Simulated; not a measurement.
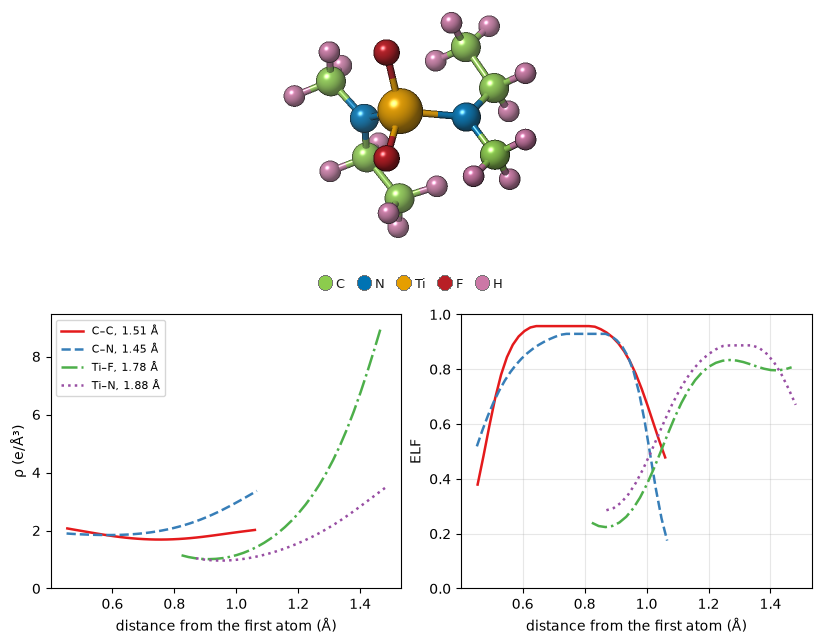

The picture shows: C6H16F2N2Ti. Electron density and electron localisation function along straight lines between neighbouring atoms. The curves leave out the atomic cores. The structure is drawn too.

Geometry: PBE0-D4/def2-TZVP.

Level of theory: RKS PBE0-D4/def2-TZVPP.

```xyz
27

C    -0.8426    1.0804   -2.0072
C     0.6613    0.9689   -1.8635
N     1.1236    1.0036   -0.4934
C     2.5649    0.9321   -0.4027
Ti    0.0525    1.0509    1.0528
F    -1.0066    2.4814    1.0487
F     1.1850    0.9934    2.4247
N    -1.0881   -0.4467    1.0838
C    -2.5192   -0.2708    1.2016
C    -0.7232   -1.8395    0.9505
C     0.7706   -2.0818    0.8938
H    -1.1178    1.0778   -3.0635
H    -1.3498    0.2413   -1.5257
H    -1.2158    2.0078   -1.5658
H     1.1418    1.7888   -2.4190
H     1.0088    0.0372   -2.3391
H     2.9458    0.0041   -0.8541
H     3.0332    1.7719   -0.9335
H     2.8959    0.9613    0.6360
H    -3.0415   -0.6655    0.3176
H    -2.9094   -0.8036    2.0794
H    -2.7809    0.7833    1.3019
H    -1.1483   -2.3951    1.8004
H    -1.1998   -2.2570    0.0484
H     0.9731   -3.1536    0.8500
H     1.2150   -1.6183    0.0109
H     1.2697   -1.6826    1.7807
```

Question: What can be read from the curves?

Answer: C–C (1.51 Å): ρ is about 1.7 e/Å³ halfway; the ELF peaks at about 0.95 between the atoms, as expected for a shared electron pair.
C–N (1.45 Å): ρ is about 1.9 e/Å³ halfway; the ELF peaks at about 0.95 between the atoms: a covalent bond.
Ti–F (1.78 Å): ρ at the midpoint is about 1 e/Å³; the ELF peaks at about 0.85 in the valence shell of F, 0.5 Å from its nucleus, and drops to about 0.20 between the two atoms.
Ti–N (1.88 Å): ρ is about 0.96 e/Å³ halfway; the ELF peaks at about 0.90 in the valence shell of N, 0.6 Å from its nucleus, and is about 0.35 at the midpoint.

Timing: the PBE0-D4/def2-TZVPP single point behind this (27 atoms in its input) took 22 s of wall time on one NVIDIA H100 GPU, with 11 threads of AMD EPYC 7R13. Command: `dft run in.yaml --threads 11 --pin off --events-out ev --progress --plain --max-ram 174080MiB --backend cuda --devices 0, --max-vram 75GiB`. The host was shared, and the program was a development build.
